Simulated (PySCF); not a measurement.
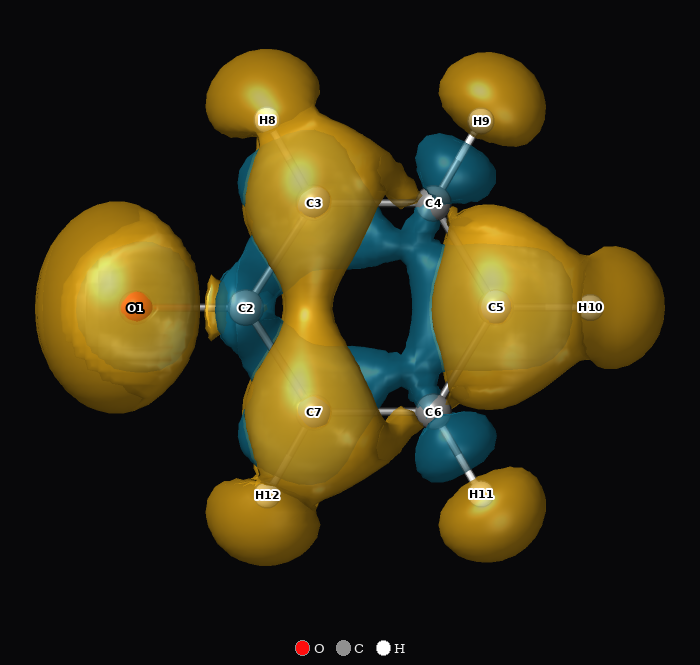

C6H5O, charge −1, SMILES `[O-]c1ccccc1`. Fukui function f⁻ = ρ(N) − ρ(N−1) at fixed geometry, surfaces at ±0.01 e/Å³ (yellow positive, teal negative).

Method: M06-2X/6-31+G*; geometry: GFN2-xTB; program: PySCF. No frequency check shows the geometry to be a minimum.

The calculation's input:

```python
import numpy as np
from pyscf import gto, scf, dft
from pyscf.scf import atom_ks, atom_hf
from scipy.linalg import block_diag

def solve(mol, dm0=None, hcore=None):
    mf = (dft.UKS if mol.spin else dft.RKS)(mol, xc='m062x')
    mf.grids.level = 3
    mf = mf.density_fit(auxbasis='def2-universal-jkfit')
    mf.conv_tol, mf.max_cycle = 1e-8, 80
    if hcore is not None:
        mf.get_hcore = lambda *args: hcore
    mf.kernel(dm0)
    if not mf.converged:
        mf = mf.newton().run(mf.mo_coeff, mf.mo_occ, max_cycle=30)
    assert mf.converged, 'SCF not converged'
    return mf

mol = gto.M(atom='''
O      2.32393     0.00004     0.00000
C      1.06266    -0.00001     0.00000
C      0.28437    -1.20238     0.00000
C     -1.08794    -1.19248     0.00000
C     -1.80183    -0.00001     0.00000
C     -1.08799     1.19243     0.00000
C      0.28431     1.20239     0.00000
H      0.81944    -2.14719     0.00000
H     -1.63223    -2.13651     0.00000
H     -2.88713     0.00003     0.00000
H     -1.63233     2.13644     0.00000
H      0.81935     2.14722     0.00000
''', basis='6-31+g*', charge=-1, spin=0, verbose=4)
mf = solve(mol)
out = dict(e0=mf.e_tot, dm0=mf.make_rdm1(), c=mf.mo_coeff, occ=mf.mo_occ, eps=mf.mo_energy)
for name, dq, spin in [('cation', 1, 1)]:
    ion = mol.copy().set(charge=mol.charge + dq, spin=spin).build()
    mi = solve(ion)
    if spin and dq > 0 and mol.nao < 130:
        c, _, stable, _ = mi.stability(return_status=True)
        if not stable:
            mi = solve(ion, mi.make_rdm1(c, mi.mo_occ))
    print(name, 'vertical energy change / eV', (mi.e_tot - mf.e_tot) * 27.211386)
    out.update({'e_' + name: mi.e_tot, 'dm_' + name: mi.make_rdm1(), 's2_' + name: mi.spin_square()[0], 'eps_' + name: mi.mo_energy, 'occ_' + name: mi.mo_occ})
# spherically averaged free atoms, for the promolecule
atm = atom_ks.get_atm_nrks(mol, xc='m062x')
pro = block_diag(*[(atm[a[0]][2] * atm[a[0]][3]) @ atm[a[0]][2].T for a in mol._atom])
np.savez('result.npz', pro=pro, **out)
```

Launched as:

```sh
OMP_NUM_THREADS=1 python input.py
```

The run took 57 s on 1 thread of Intel(R) Xeon(R) 6975P-C (Granite Rapids) (shared host), peak memory 0.74 GiB.

Partitions, critical points and surface values were worked out afterwards from this run's density.

Which atoms respond most to the removal of an electron?

f⁻ (Hirshfeld-condensed) is largest on O1 (0.24) and C5 (0.14); the vertical detachment energy is 2.29 eV (the stability of the neutral species's solution wasn't checked). Condensed values hint at sites of electrophilic attack but needn't mark the atom that reacts. Orbital relaxation makes it negative in places (0.20 e in all).

```tsv
atom	f⁻	charge
O1	+0.24	−0.48
C2	+0.06	+0.02
C3	+0.11	−0.13
C4	+0.06	−0.10
C5	+0.14	−0.15
C6	+0.06	−0.10
C7	+0.11	−0.13
H8	+0.05	+0.02
H9	+0.04	+0.02
H10	+0.06	+0.01
H11	+0.04	+0.02
H12	+0.05	+0.02
```
